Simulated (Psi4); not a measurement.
Run report: SiH2SF, energy and gradient calculation

The run: energy and gradient calculation of SiH2SF, multiplicity 2, SMILES F[SiH]S. Method and program: r2SCAN/def2-SVP, UKS (Psi4 1.11).

The geometry comes from this level: PBE0-D4/def2-TZVP.

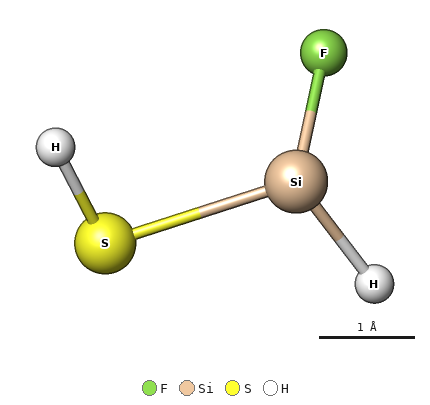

*The input geometry (ball-and-stick view, seen at an oblique angle).*

### Input file (job.py)
```python
import psi4

psi4.set_memory(1600000000)
psi4.set_num_threads(1)
psi4.set_output_file('output.dat', False)

m = psi4.geometry("""
0 2
F     -1.242300    -0.527200     1.134200
Si    -0.629400    -0.168000    -0.303300
S      1.400700     0.438500    -0.191800
H     -0.621800    -1.416500    -1.115500
H      1.142700     1.599500     0.435000
symmetry c1
""")

psi4.set_options(dict(basis='def2-SVP', reference='uks', scf_type='df', guess='sadno'))

E = psi4.gradient('r2scan')
print('gradient / Eh bohr^-1')
print(E.np.round(6))
```

Run as:
```bash
python job.py
```

### The program's output
```
Psi4 1.11 release

gradient() will perform analytic gradient computation.

   => Loading Basis Set <=

    Name: DEF2-SVP
    Role: ORBITAL
    Keyword: BASIS

         ---------------------------------------------------------
                                   SCF
                              UKS Reference
                        1 Threads,   1525 MiB Core
         ---------------------------------------------------------

  ==> Geometry <==

    Molecular point group: c1
    Full point group: C1

    Geometry (in Angstrom), charge = 0, multiplicity = 2:

       Center              X                  Y                   Z               Mass
    ------------   -----------------  -----------------  -----------------  -----------------
         F           -1.292913981266    -0.520877404589     1.057071991713    18.998403162730
         SI          -0.680013981266    -0.161677404589    -0.380428008287    27.976926534650
         S            1.350086018734     0.444822595411    -0.268928008287    31.972071174400
         H           -0.672413981266    -1.410177404589    -1.192628008287     1.007825032230
         H            1.092086018734     1.605822595411     0.357871991713     1.007825032230

  Running in c1 symmetry.

  Rotational constants: A =      0.75549  B =      0.12863  C =      0.11404 [cm^-1]
  Rotational constants: A =  22648.87382  B =   3856.10209  C =   3418.85291 [MHz]
  Nuclear repulsion =  142.484404698713689

  Charge       = 0
  Multiplicity = 2
  Electrons    = 41
  Nalpha       = 21
  Nbeta        = 20

  ==> Algorithm <==

  SCF Algorithm Type is DF.
  DIIS enabled.
  MOM disabled.
  Fractional occupation disabled.
  Guess Type is SADNO.
  Energy threshold   = 1.00e-08
  Density threshold  = 1.00e-08
  Integral threshold = 1.00e-12

  ==> Primary Basis <==

  Basis Set: DEF2-SVP
    Blend: DEF2-SVP
    Number of shells: 28
    Number of basis functions: 60
    Number of Cartesian functions: 63
    Spherical Harmonics?: true
    Max angular momentum: 2

  ==> DFT Potential <==

   => LibXC <=

    Version 7.1.2

   => Composite Functional: R2SCAN <=

    r2SCAN Meta-GGA XC Functional  (0.1021/acs.jpclett.0c02405)

    Deriv               =              1
    GGA                 =           TRUE
    Meta                =           TRUE

    Exchange Hybrid     =          FALSE
    MP2 Hybrid          =          FALSE

   => Exchange Functionals <=

    1.0000   XC_MGGA_X_R2SCAN

   => Correlation Functionals <=

    1.0000   XC_MGGA_C_R2SCAN

   => LibXC Density Thresholds  <==

    XC_MGGA_C_R2SCAN:  1.00E-15
    XC_MGGA_X_R2SCAN:  1.00E-11

   => Molecular Quadrature <=

    Radial Scheme          =       TREUTLER
    Pruning Scheme         =           NONE
    Nuclear Scheme         =       TREUTLER

    Blocking Scheme        =         OCTREE
    BS radius alpha        =              1
    Pruning alpha          =              1
    Radial Points          =             75
    Spherical Points       =            302
    Total Points           =         108094
    Total Blocks           =            867
    Max Points             =            256
    Max Functions          =             58
    Weights Tolerance      =       1.00E-15

   => Loading Basis Set <=

    Name: (DEF2-SVP AUX)
    Role: JKFIT
    Keyword: DF_BASIS_SCF

  ==> Integral Setup <==

  DFHelper Memory: AOs need 0.012 GiB; user supplied 0.749 GiB.
  SCF_SUBTYPE=INCORE selected. In-core MEM_DF algorithm will be used.
  Using in-core AOs.

  ==> MemDFJK: Density-Fitted J/K Matrices <==

    J tasked:                   Yes
    K tasked:                    No
    wK tasked:                   No
    Memory [MiB]:               767
    Algorithm:                 Core
    Schwarz Cutoff:           1E-12
    Mask sparsity (%):       1.2778
    Fitting Condition:        1E-10

   => Auxiliary Basis Set <=

  Basis Set: (DEF2-SVP AUX)
    Blend: DEF2-UNIVERSAL-JKFIT
    Number of shells: 113
    Number of basis functions: 369
    Number of Cartesian functions: 443
    Spherical Harmonics?: true
    Max angular momentum: 4

  Cached 100.0% of DFT collocation blocks in 0.368 [GiB].

  Minimum eigenvalue in the overlap matrix is 1.7955091518E-02.
  Reciprocal condition number of the overlap matrix is 4.7121757798E-03.
    Using symmetric orthogonalization.

  ==> Pre-Iterations <==

   -------------------------------------------------------
    Irrep   Nso     Nmo     Nalpha   Nbeta   Ndocc  Nsocc
   -------------------------------------------------------
     A         60      60      21      20      20       1
   -------------------------------------------------------
    Total      60      60      21      20      20       1
   -------------------------------------------------------

  ==> Iterations <==

                           Total Energy        Delta E     RMS |[F,P]|

   @DF-UKS iter   1:  -787.65899959003639   -7.87659e+02   2.41717e-02 DIIS/ADIIS
   @DF-UKS iter   2:  -788.08872604223154   -4.29726e-01   1.23037e-02 DIIS/ADIIS
   @DF-UKS iter   3:  -788.22654852713106   -1.37822e-01   9.85044e-03 DIIS/ADIIS
   @DF-UKS iter   4:  -788.36523515063197   -1.38687e-01   2.12792e-03 DIIS/ADIIS
   @DF-UKS iter   5:  -788.37065575114912   -5.42060e-03   5.63756e-04 DIIS/ADIIS
   @DF-UKS iter   6:  -788.37118326488223   -5.27514e-04   2.01683e-04 DIIS/ADIIS
   @DF-UKS iter   7:  -788.37127725682444   -9.39919e-05   4.15075e-05 DIIS
   @DF-UKS iter   8:  -788.37128210487560   -4.84805e-06   6.42968e-06 DIIS
   @DF-UKS iter   9:  -788.37128226110497   -1.56229e-07   3.24610e-06 DIIS
   @DF-UKS iter  10:  -788.37128229114262   -3.00377e-08   1.22582e-06 DIIS
   @DF-UKS iter  11:  -788.37128229566781   -4.52519e-09   2.13400e-07 DIIS
   @DF-UKS iter  12:  -788.37128229587779   -2.09980e-10   6.02017e-08 DIIS
   @DF-UKS iter  13:  -788.37128229588825   -1.04592e-11   1.21259e-08 DIIS
   @DF-UKS iter  14:  -788.37128229588882   -5.68434e-13   6.42513e-09 DIIS
  Energy and wave function converged.

  ==> Post-Iterations <==

   Electrons on quadrature grid:
      Nalpha   =   21.0000016893 ; deviation = 1.689e-06
      Nbeta    =   20.0000026470 ; deviation = 2.647e-06
      Ntotal   =   41.0000043363 ; deviation = 4.336e-06

   @Spin Contamination Metric:   2.435948706E-03
   @S^2 Expected:                7.500000000E-01
   @S^2 Observed:                7.524359487E-01
   @S   Expected:                5.000000000E-01
   @S   Observed:                5.000000000E-01

    Orbital Energies [Eh]
    ---------------------

    Alpha Occupied:

       1A    -88.535687     2A    -65.880763     3A    -24.492218
       4A     -7.871288     5A     -5.821538     6A     -5.818964
       7A     -5.813369     8A     -5.267532     9A     -3.614243
      10A     -3.613665    11A     -3.610651    12A     -1.131578
      13A     -0.717398    14A     -0.513592    15A     -0.436068
      16A     -0.409588    17A     -0.403278    18A     -0.374023
      19A     -0.323733    20A     -0.267363    21A     -0.204893

    Alpha Virtual:

      22A     -0.001218    23A      0.006770    24A      0.019556
      25A      0.060901    26A      0.178853    27A      0.284135
      28A      0.302577    29A      0.353158    30A      0.373244
      31A      0.408023    32A      0.427518    33A      0.456407
      34A      0.515025    35A      0.521644    36A      0.575214
      37A      0.613428    38A      0.676873    39A      0.686863
      40A      0.771569    41A      0.802228    42A      0.842734
      43A      0.869996    44A      1.019573    45A      1.128502
      46A      1.227843    47A      1.244048    48A      1.270855
      49A      1.519012    50A      1.555837    51A      1.570751
      52A      1.616011    53A      1.713220    54A      2.101566
      55A      2.230292    56A      3.050292    57A      3.055082
      58A      3.129389    59A      3.142922    60A      3.525499

    Beta Occupied:

       1A    -88.534832     2A    -65.877624     3A    -24.489039
       4A     -7.870857     5A     -5.821111     6A     -5.817497
       7A     -5.812512     8A     -5.264711     9A     -3.610821
      10A     -3.608682    11A     -3.606002    12A     -1.126415
      13A     -0.712501    14A     -0.501026    15A     -0.429079
      16A     -0.406262    17A     -0.392609    18A     -0.363245
      19A     -0.314909    20A     -0.261091

    Beta Virtual:

      21A     -0.116052    22A      0.008591    23A      0.025854
      24A      0.045908    25A      0.082164    26A      0.199028
      27A      0.299846    28A      0.327599    29A      0.383497
      30A      0.392307    31A      0.432565    32A      0.443709
      33A      0.482701    34A      0.542124    35A      0.553122
      36A      0.583815    37A      0.631250    38A      0.686384
      39A      0.699697    40A      0.783524    41A      0.812026
      42A      0.861513    43A      0.882537    44A      1.025470
      45A      1.139446    46A      1.232403    47A      1.252079
      48A      1.278951    49A      1.530830    50A      1.560495
      51A      1.580834    52A      1.625159    53A      1.721919
      54A      2.114489    55A      2.236069    56A      3.057136
      57A      3.062057    58A      3.140199    59A      3.149534
      60A      3.535502

    Final Occupation by Irrep:
              A
    DOCC [    20 ]
    SOCC [     1 ]
    NA   [    21 ]
    NB   [    20 ]

  @DF-UKS Final Energy:  -788.37128229588882

   => Energetics <=

    Nuclear Repulsion Energy =            142.4844046987136892
    One-Electron Energy =               -1374.9835447318196202
    Two-Electron Energy =                 501.8827650173469692
    DFT Exchange-Correlation Energy =     -57.7549072801298280
    Empirical Dispersion Energy =           0.0000000000000000
    VV10 Nonlocal Energy =                  0.0000000000000000
    Total Energy =                       -788.3712822958888182

  UHF NO Occupations:
  HONO-2 :   19  A 1.9997938
  HONO-1 :   20  A 1.9991390
  HONO-0 :   21  A 1.0000000
  LUNO+0 :   22  A 0.0008610
  LUNO+1 :   23  A 0.0002062
  LUNO+2 :   24  A 0.0000690
  LUNO+3 :   25  A 0.0000328

Computation Completed

Properties will be evaluated at   0.000000,   0.000000,   0.000000 [a0]

Properties computed using the SCF density matrix

 Multipole Moments:

 ------------------------------------------------------------------------------------
     Multipole            Electronic (a.u.)      Nuclear  (a.u.)        Total (a.u.)
 ------------------------------------------------------------------------------------

 L = 1.  Multiply by 2.5417464519 to convert [e a0] to [Debye]
 Dipole X            :         -1.6953577            1.6339078           -0.0614499
 Dipole Y            :         -0.2868601            0.6829969            0.3961369
 Dipole Z            :          1.5885394           -1.7951422           -0.2066028
 Magnitude           :                                                    0.4509825

 ------------------------------------------------------------------------------------

	total time  =          6 seconds =       0.10 minutes

         ------------------------------------------------------------
                                   SCF GRAD
         ------------------------------------------------------------

  ==> Geometry <==

    Molecular point group: c1
    Full point group: C1

    Geometry (in Angstrom), charge = 0, multiplicity = 2:

       Center              X                  Y                   Z               Mass
    ------------   -----------------  -----------------  -----------------  -----------------
         F           -1.292913981266    -0.520877404589     1.057071991713    18.998403162730
         SI          -0.680013981266    -0.161677404589    -0.380428008287    27.976926534650
         S            1.350086018734     0.444822595411    -0.268928008287    31.972071174400
         H           -0.672413981266    -1.410177404589    -1.192628008287     1.007825032230
         H            1.092086018734     1.605822595411     0.357871991713     1.007825032230

  Nuclear repulsion =  142.484404698713689

  ==> Basis Set <==

  Basis Set: DEF2-SVP
    Blend: DEF2-SVP
    Number of shells: 28
    Number of basis functions: 60
    Number of Cartesian functions: 63
    Spherical Harmonics?: true
    Max angular momentum: 2

  ==> DFJKGrad: Density-Fitted SCF Gradients <==

    Gradient:                    1
    J tasked:                  Yes
    K tasked:                   No
    wK tasked:                  No
    Integrals threads:           1
    Memory [MiB]:             1144
    Schwarz Cutoff:          1E-12
    Fitting Condition:       1E-10

   => Auxiliary Basis Set <=

  Basis Set: (DEF2-SVP AUX)
    Blend: DEF2-UNIVERSAL-JKFIT
    Number of shells: 113
    Number of basis functions: 369
    Number of Cartesian functions: 443
    Spherical Harmonics?: true
    Max angular momentum: 4

  ==> DFT Potential <==

   => LibXC <=

    Version 7.1.2

   => Composite Functional: R2SCAN <=

    r2SCAN Meta-GGA XC Functional  (0.1021/acs.jpclett.0c02405)

    Deriv               =              1
    GGA                 =           TRUE
    Meta                =           TRUE

    Exchange Hybrid     =          FALSE
    MP2 Hybrid          =          FALSE

   => Exchange Functionals <=

    1.0000   XC_MGGA_X_R2SCAN

   => Correlation Functionals <=

    1.0000   XC_MGGA_C_R2SCAN

   => LibXC Density Thresholds  <==

    XC_MGGA_C_R2SCAN:  1.00E-15
    XC_MGGA_X_R2SCAN:  1.00E-11

   => Molecular Quadrature <=

    Radial Scheme          =       TREUTLER
    Pruning Scheme         =           NONE
    Nuclear Scheme         =       TREUTLER

    Blocking Scheme        =         OCTREE
    BS radius alpha        =              1
    Pruning alpha          =              1
    Radial Points          =             75
    Spherical Points       =            302
    Total Points           =         108094
    Total Blocks           =            867
    Max Points             =            256
    Max Functions          =             58
    Weights Tolerance      =       1.00E-15

  -Total Gradient:
     Atom            X                  Y                   Z
    ------   -----------------  -----------------  -----------------
       1        0.008291682003     0.004138078311    -0.018569808702
       2       -0.001890031226    -0.003759943183     0.016318189072
       3       -0.005307494057     0.001345608286     0.001530938111
       4       -0.000644876844     0.001793596359     0.001737453887
       5        0.000335365223    -0.003793834008    -0.002147919513

	total time  =          1 seconds =       0.02 minutes
```

### Standard output
```
gradient / Eh bohr^-1
[[ 0.008292  0.004138 -0.01857 ]
 [-0.00189  -0.00376   0.016318]
 [-0.005307  0.001346  0.001531]
 [-0.000645  0.001794  0.001737]
 [ 0.000335 -0.003794 -0.002148]]
```

### Key numbers

```csv
quantity,value
outcome,converged
total energy,−788.371282 hartree
basis functions,60
largest force,1.067 eV/Å
⟨S²⟩,0.752
dipole moment,1.15 D
hardware,"1 thread of INTEL XEON PLATINUM @ 2.30GHz (Emerald Rapids), 24 GiB of memory available, shared host"
wall time,8.4 s
peak memory,0.59 GiB
```
